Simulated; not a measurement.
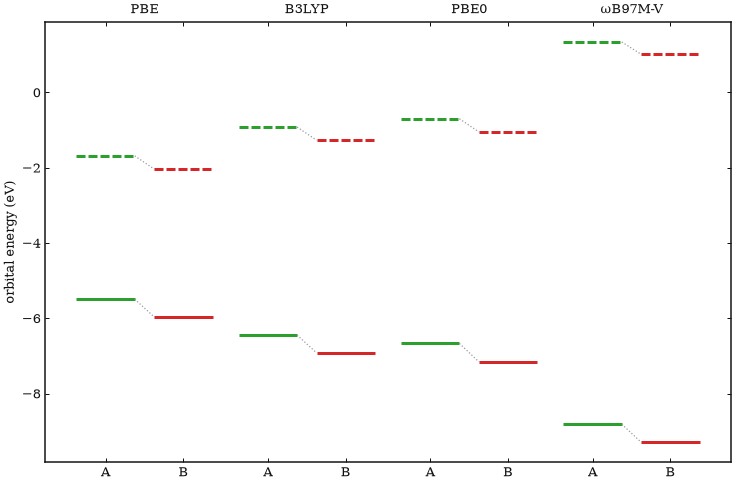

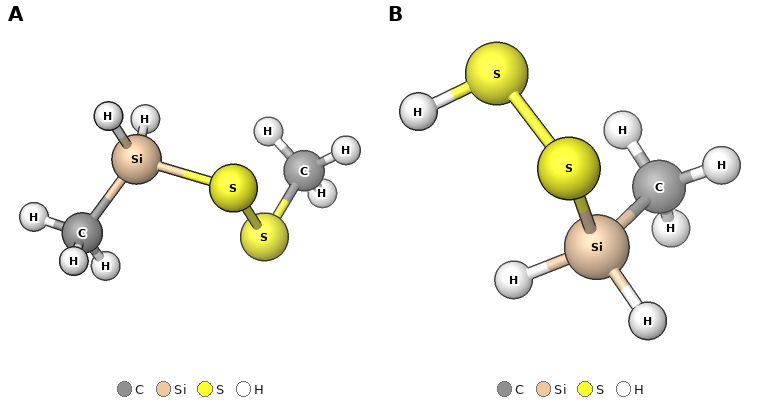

One change: A, C₂H₈S₂Si (SMILES C[SiH2]SSC), becomes B, CH₆S₂Si (SMILES C[SiH2]SS). CH₃ on S is replaced by H. HOMO (solid) and LUMO (dashed) computed in def2-TZVPP at PBE0-D4/def2-TZVP geometries, both minima by their frequencies, gas phase. Empty levels above zero depend strongly on the basis.

### What does the change do to HOMO and LUMO?

PBE: the HOMO falls by 0.47 eV, the LUMO falls by 0.35 eV, and the separation goes from 3.81 to 3.93 eV. B3LYP: the HOMO falls by 0.48 eV, the LUMO falls by 0.35 eV, and the separation goes from 5.53 to 5.65 eV. PBE0: the HOMO falls by 0.49 eV, the LUMO falls by 0.35 eV, and the separation goes from 5.97 to 6.11 eV. ωB97M-V: the HOMO falls by 0.48 eV, the LUMO falls by 0.33 eV, and the separation goes from 10.15 to 10.31 eV.

### Do the functionals agree on the effect?

They agree on the direction for both levels; the HOMO shift lies between −0.49 and −0.47 eV and the LUMO shift between −0.35 and −0.33 eV, while the separations themselves differ by up to 6.4 eV between functionals.

Known limits of this run: one conformer of each flexible molecule.
